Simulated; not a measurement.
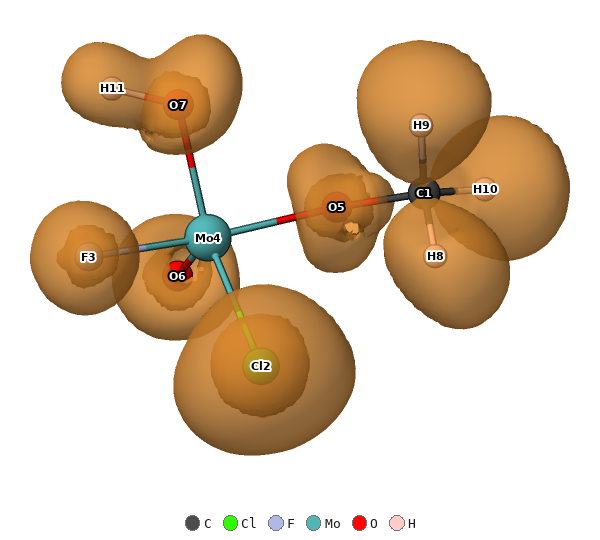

*CH4ClFMoO3. Isosurface of the electron localisation function at 0.75 (orange), seen across its widest extent. Only the valence region is drawn (cores and ρ < 0.01 e/Å³ removed).*

Geometry: PBE0-D4/def2-SVP; core potentials replace the inner electrons of Mo.

Theory: isolated molecule in a Gaussian basis; Kohn-Sham density functional theory, functional PBE0.

```tsv
atom	x (Å)	y (Å)	z (Å)
C	0.6620	-1.8995	-0.3097
Cl	1.4305	0.6416	1.7553
F	0.1519	2.7135	0.3170
Mo	-0.3631	0.9171	0.2978
O	-0.2290	-0.8741	-0.0161
O	-1.7940	1.0263	1.1122
O	-0.6027	1.2192	-1.5388
H	1.5146	-1.8303	0.3916
H	1.0365	-1.7982	-1.3416
H	0.1576	-2.8694	-0.1898
H	-0.6234	2.1401	-1.8342
```

Q: Describe the localisation domains.

A: The ELF exceeds this value in three regions around hydrogen nuclei, one region on O in which the atom's valence shell and bonds are merged, one region wrapped around Cl (its valence shell), one region wrapped around F (its valence shell), one region wrapped around O (its valence shell) and one joined region spread over several atoms (H, O), in which their bonds and any lone pairs are merged. Along the contacts the grid gives the following. C–O (1.39 Å): the ELF peaks at about 0.90 between the atoms (a polar covalent bond). Mo–O (1.65 Å): the ELF peaks at about 0.80 in the valence shell of O, 0.5 Å from its nucleus, and drops to about 0.40 between the two atoms.

Run time: the run behind this (11 atoms in its input) took 13 s of wall time on 2 threads of Arm Neoverse V1. Command: `dft run input.yaml --threads 2 --pin off --max-ram 6090MiB --events-out events.jsonl --progress --plain --runs-dir runs`. The host was shared, and the program was a development build.
